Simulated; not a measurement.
# 2H-MoTe₂ bilayer, 2H (AA'): electron bands in an electric field

2H-MoTe₂ bilayer, 2H (AA'), a = 3.440 Å in the plane. A PBEsol calculation by the program (a plane-wave cutoff of 420 eV and 18 × 18 × 1 k-points). The field stands at right angles to the layer. Each panel has its zero at its own valence-band top.

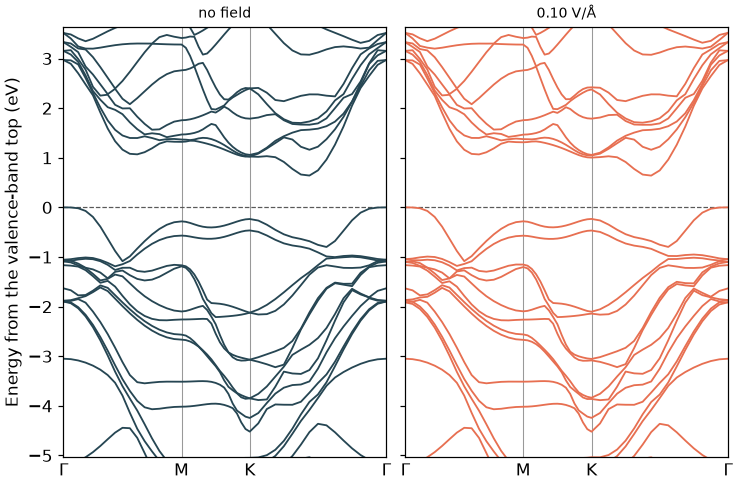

| field | gap on the path (eV) | smallest vertical gap (eV) | valence top | conduction bottom |
| --- | --- | --- | --- | --- |
| no field | 0.64 | 1.26 | Γ | between K and Γ (about 44 % of the way from K) |
| 0.10 V/Å | 0.64 | 1.24 | Γ | between K and Γ (about 44 % of the way from K) |

The gap on this path changes by less than 0.01 eV. Spin–orbit coupling is left out.

Run times and hardware (PBEsol-D3(BJ), Te2Mo, 6 atoms, k-mesh 18×18×1, cutoff 420 eV), all on 4 threads of Arm Neoverse V2, shared host:

| run | wall time |
| --- | --- |
| SCF, bands and DOS | 39 s |
| SCF and bands (altered settings) | 35 s |
